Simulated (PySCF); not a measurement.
**C2H12NSi3 (SMILES CN[SiH2][SiH2]C[SiH2]) (doublet): density, localisation and related maps**

```xyz
18

C    -2.0332    1.0859   -0.8338
N    -1.5105    0.9846    0.5053
Si   -1.0852   -0.5120    1.2503
Si    0.4326   -1.5976   -0.1013
C     1.7020   -0.3822   -0.8431
Si    2.4757    0.7440    0.4708
H    -3.1217    0.9558   -0.8749
H    -1.7910    2.0615   -1.2631
H    -1.5799    0.3126   -1.4518
H    -1.8850    1.7106    1.0972
H    -0.5911   -0.0649    2.5576
H    -2.2538   -1.3780    1.5376
H     1.1891   -2.6052    0.6619
H    -0.1681   -2.3582   -1.2168
H     1.2161    0.2343   -1.5997
H     2.4909   -0.9329   -1.3601
H     3.3781    1.7504   -0.0929
H     3.1262   -0.0026    1.5453
```

Geometry: GFN2-xTB.

Theory: UKS B3LYP, pcH-1 on C H N Si, non-relativistic, mean-field spin-orbit, GIAO in PySCF 2.14.0, density-fitted response routines.

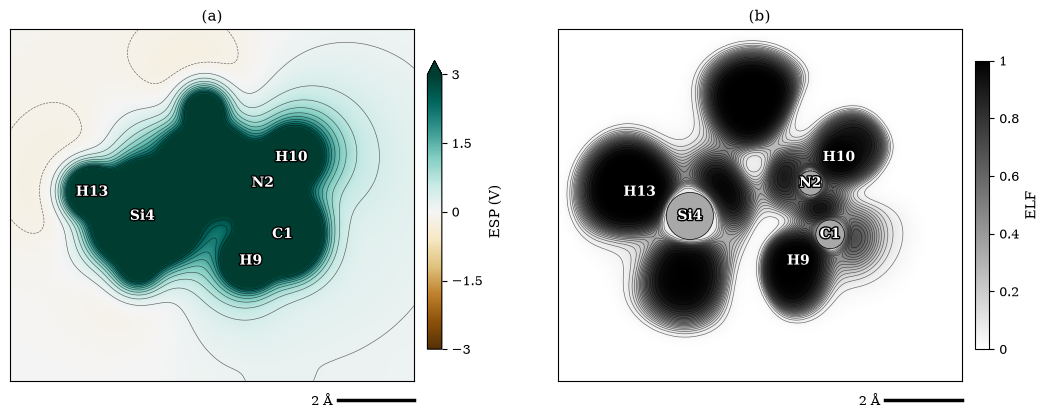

Figure 1. (a) electrostatic potential; (b) electron localisation function on the plane of atoms C1, N2 and H10. Grey discs cover the atomic cores in the ELF map.

Interpret the plot.

Answer.
- Atoms in the plane: C, N, Si and H.
- C–N (1.44 Å): the ELF peaks at about 0.95 between the atoms: a covalent bond.
- N–H (1.01 Å): the ELF climbs to about 1 towards the hydrogen, as it does in any bond to H: a covalent bond by its length.
- C–H (1.09 Å): the ELF climbs to about 1 towards the hydrogen (a covalent bond by its length).
- Si–H (1.47 Å): the ELF climbs to about 1 towards the hydrogen.
- The potential has no marked negative region in this plane.

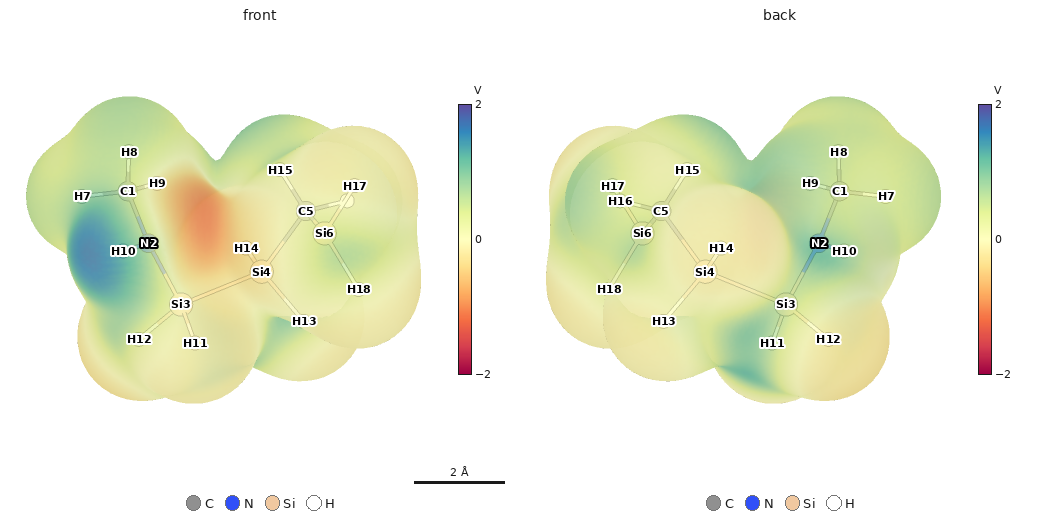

Figure 2. The electrostatic potential painted on the density surface at 0.002 e/bohr³, seen from the front and from behind; red is negative and blue positive.

Describe the electrostatic potential map.

Answer. The most negative region (about −1.0 V, or −23 kcal/mol for a unit charge) lies over N2 and Si6, the most positive (about +1.6 V, or +37 kcal/mol for a unit charge) over H10.

The PySCF run behind this (18 atoms in its input) took 98 s on one thread of Arm Neoverse V2, with a peak memory of 0.97 GiB. The host was shared with other jobs, which can slow a run.
